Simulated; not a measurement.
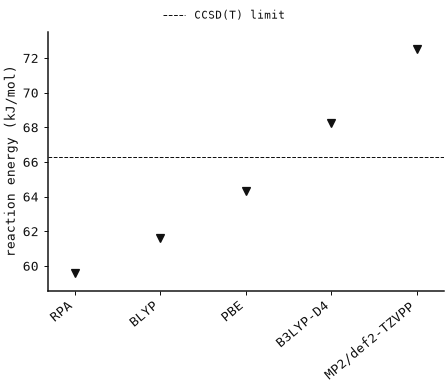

Electronic reaction energy of CH₄ClFGe ([CH3][GeH]([F])[Cl]) + H₂ ([H][H]) → CH₅FGe ([CH3][GeH2][F]) + HCl (Cl) (SMILES in brackets) at several levels (functionals in def2-TZVPP unless a basis is named), isolated molecules at PBE0-D4 triple-zeta geometries, minima by their frequencies, no zero-point or thermal terms. The line is frozen-core CCSD(T) at the basis limit (MP2 extrapolated from triple and quadruple zeta, plus CCSD(T) less MP2 in a smaller set). RPA holds a correlation term that converges slowly with the basis, so part of the distance to the limit is basis error. No dispersion term is added to BLYP and PBE. The distance of MP2/def2-TZVPP to the limit includes basis error.

Q: Which level comes closest to the line (CCSD(T) limit), and which misses most?

A: Closest B3LYP-D4 (68.2 kJ/mol) and PBE (64.4 kJ/mol), against 66.3 kJ/mol; farthest RPA (59.6 kJ/mol).

Q: Give the values.

A:
```
         level  kJ/mol  less CCSD(T) limit
           RPA    59.6                −6.7
          BLYP    61.6                −4.7
           PBE    64.4                −2.0
      B3LYP-D4    68.2                 1.9
MP2/def2-TZVPP    72.5                 6.2
 CCSD(T) limit    66.3                 0.0
```

Known limits of this run: no scalar relativity up to krypton; outer-core shells are correlated without core-valence functions, which makes the correlated values less sure.
